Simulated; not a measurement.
# Pr2SeO2: single-point calculation (part 1 of 4)

- system: Pr2SeO2 (P-3m1, 5 atoms in the cell)
- method: DFT LDA+U+J, scalar-relativistic, plane waves, PAW, U = 6 eV, J = 0.7 eV on Pr atom 1 f; U = 6 eV, J = 0.7 eV on Pr atom 2 f, spin-polarised

The structure was built on a prototype by a generator; it need not be a known phase. The run did not end well. It belongs to a series of runs on one base structure; here: ferrimagnetic site moments held. Figures and captions count atoms from 1; the log counts them from 0 in places.

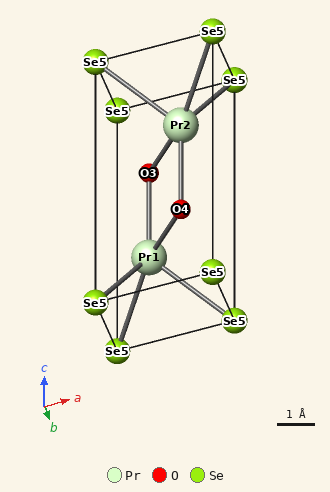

The structure (ball-and-stick view of the cell of the calculation, seen at an oblique angle; atoms are numbered from 1 in the order of the input). Near neighbours in the crystal (not all of them lie inside the picture): Pr has 4 O at 2.42 Å and 3 Se at 3.04 Å; O has 4 Pr at 2.42 Å; Se has 6 Pr at 3.04 Å.

### What the run reported

```json
{"quantity": "outcome", "value": "not converged"}
{"quantity": "space group (tolerance 0.01 Å)", "value": "P-3m1 (164)"}
{"quantity": "hardware", "value": "4 threads of Arm Neoverse V1, 24 GiB of memory available, shared host"}
{"quantity": "wall time", "value": "43 s (CPU time 2.6 min)"}
{"quantity": "peak memory", "value": "0.44 GiB"}
```

The run did not converge: “did not converge after 148 iterations: mag_constraint = 1.53e-2 (threshold 7.07e-3), under the density mixer `msr1`, which `scf.mixing.algorithm: auto` chose by the deck's other keys (type `scf.mixing.algorithm: msr1` to keep it) …” Its last values are not results. Notes on the run: the SCF threshold is looser than advised for the printed stress.

### The input
```yaml
crystal:
  lattice:
    - [4.05438597, 0.0, 0.0]
    - [-2.02719299, 3.51120125, 0.0]
    - [0.0, 0.0, 6.90560005]
  atoms:
    - { symbol: Pr, position: [0.3333333333, 0.6666666667, 0.28], spin: 1.89 }
    - { symbol: Pr, position: [0.6666666667, 0.3333333333, 0.72], spin: -0.95 }
    - { symbol: O, position: [0.3333333333, 0.6666666667, 0.63] }
    - { symbol: O, position: [0.6666666667, 0.3333333333, 0.37] }
    - { symbol: Se, position: [0.0, 0.0, 0.0] }
basis:
  ecutwfc: 420
  ecutrho_ratio: 4
kpoints:
  mp_grid: { grid: [5, 5, 3] }
hamiltonian:
  xc: lda
  hubbard:
    sites:
      - { site: 0, l: f, u: 6.0, j: 0.7 }
      - { site: 1, l: f, u: 6.0, j: 0.7 }
scf:
  occupations: { method: gaussian, width: 0.05 }
  lower_state_search: "off"
  max_iter: 150
output:
  forces: true
  stress: true
  eigenvalues: true
  populations: true
  hubbard: { sites: [{ site: 0, l: f }, { site: 1, l: f }] }
magnetization:
  spin_polarized: true
  spin_locking: { lock_spins: true }
```

Run as:
```bash
dft run input.yaml --threads 4 --pin off --max-ram 6144MiB --backend cpu --events-out ev --progress --plain --runs-dir out
```

### Output
```
Warning: output.stress: scf.convergence.dr2_threshold = 1e-7 eV (the SCF's general default) is looser than the 5e-10 eV advised for a printed stress (1e-10 eV for each atom of the cell: 5). What an SCF threshold leaves in a stress goes as its square root, and in the free energy as the threshold itself, and one threshold admits the most on a small cell: of the crystals measured, under no hybrid functional and no lock of the moments, on runs that ended without the residual-converged pass, on stresses that held no estimate of that error, the worst erred by over 100 MPa in a component at 1e-7 eV an atom and by under 5 at 1e-10. Set scf.convergence.dr2_threshold to 5e-10 eV or tighter. The threshold is an SCF's pass mark: one that does not reach it within its budget of iterations ends unconverged, or closes short of it on a stop that the run arms, and scf.convergence.dr2_threshold's page says what that costs each kind of run
Warning: output.stress: the lock of the moments that magnetization.spin_locking holds to the close lets an SCF meet its threshold on dr2 anywhere within the lock's freeze window, and the stress can move with the moments there: no threshold on dr2 bounds that. The window is the square root of the freeze energy over magnetization.spin_locking.lambda. Set magnetization.spin_locking.freeze_energy_tol to 1e-7 of magnetization.spin_locking.lambda or tighter (1e-7 eV at magnetization.spin_locking.lambda's default), and hold the SCF's own gates tight with it: the threshold on dr2 and, on a non-collinear run, whose gate on the magnetisation can be let go, scf.convergence.magnetization_residual_energy_tol, under 2e-7 eV over the cell's volume in cubic angstroms (a run under these bars is not thereby shown to hold its stress)
Pr: projections on atomic orbitals take those of the free atom [Kr 4d10] 4f3 5s2 5p6 5d0 6s2, of charge +0.00 (hamiltonian.pseudopotentials.projection_atoms); the dataset's partial waves leave at most 1.4e-3 of an orbital's norm unspanned inside its sphere
O: projections on atomic orbitals take those of the free atom [He] 2s2 2p4, of charge +0.00 (hamiltonian.pseudopotentials.projection_atoms); the dataset's partial waves leave at most 1.9e-8 of an orbital's norm unspanned inside its sphere
Se: projections on atomic orbitals take those of the free atom [Ar] 3d10 4s2 4p4, of charge +0.00 (hamiltonian.pseudopotentials.projection_atoms); the dataset's partial waves leave at most 2.3e-6 of an orbital's norm unspanned inside its sphere
band count auto-derived: 44, from the close of a first SCF at 35 (N_el = 54.0; filled up to band 27; 35 by the electrons, moments and atoms)
Engine: dft, aarch64-unknown-linux-gnu
Pseudopotentials: kind: paw
Pseudopotential: Pr, paw, valence charge 13, recommended cutoff 420 eV (normal), Pr.paw
Pseudopotential: O, paw, valence charge 6, recommended cutoff 420 eV (normal), O.paw
Pseudopotential: Se, paw, valence charge 16, recommended cutoff 420 eV (normal), Se.paw
Functional definition: SPW92
  exchange = slater_x
  correlation = pw_c
Crystal: 5 atoms, lattice volume = 98.307 Å³
Basis set: ecut = 420 eV, 1931 PW (Γ)
Bands: 35, of which v1, the nominal top of the filled ones, is band 27 counted from 1 (26 counted from 0)
Symmetry: 6 space group operations
Space group: P3m1 (ITA 156), of the structure as read, at distance tolerance 4.6e-5 Å
Magnetic group: BNS 156.49 (UNI 1279), of the structure as read, at distance tolerance 4.6e-5 Å
k-points: 12 of 75 (time reversal used)
Non-local potential: Pr, projectors of the file, l = 0: 3, l = 1: 2, l = 2: 2, l = 3: 3
Non-local potential: O, projectors of the file, l = 0: 2, l = 1: 2, l = 2: 1
Non-local potential: Se, projectors of the file, l = 0: 2, l = 1: 2, l = 2: 3, l = 3: 1
PAW form: soft (Blöchl's): semilocal exchange-correlation on the pseudo side does not see the compensation charge
PAW frozen core: Pr, regenerated for the run's functional, and the local potential with it (the file was generated under x = pbe(κ = 0.804, μ = 0.2195149727645171), c = pbe(β = 0.06672455060314922))
PAW frozen core: O, regenerated for the run's functional, and the local potential with it (the file was generated under x = pbe(κ = 0.804, μ = 0.2195149727645171), c = pbe(β = 0.06672455060314922))
PAW frozen core: Se, regenerated for the run's functional, and the local potential with it (the file was generated under x = pbe(κ = 0.804, μ = 0.2195149727645171), c = pbe(β = 0.06672455060314922))
PAW one-centre angular grid: Pr, 590 points (default); XC on 64 Gauss nodes
PAW one-centre angular grid: O, 110 points (default); XC on 64 Gauss nodes
PAW one-centre angular grid: Se, 590 points (default); XC on 64 Gauss nodes
Initial density: superposition of atomic densities (chi_scale 0.1, normalization cell, long waves kept (reshape's long-wave potential 0.21 eV rms))
Starting moments: Σ|m| = 2.84 μB on 2 of 5 sites
Initial wavefunctions: pseudopotential atomic-orbital guess
Functional: x = slater, c = lda
```
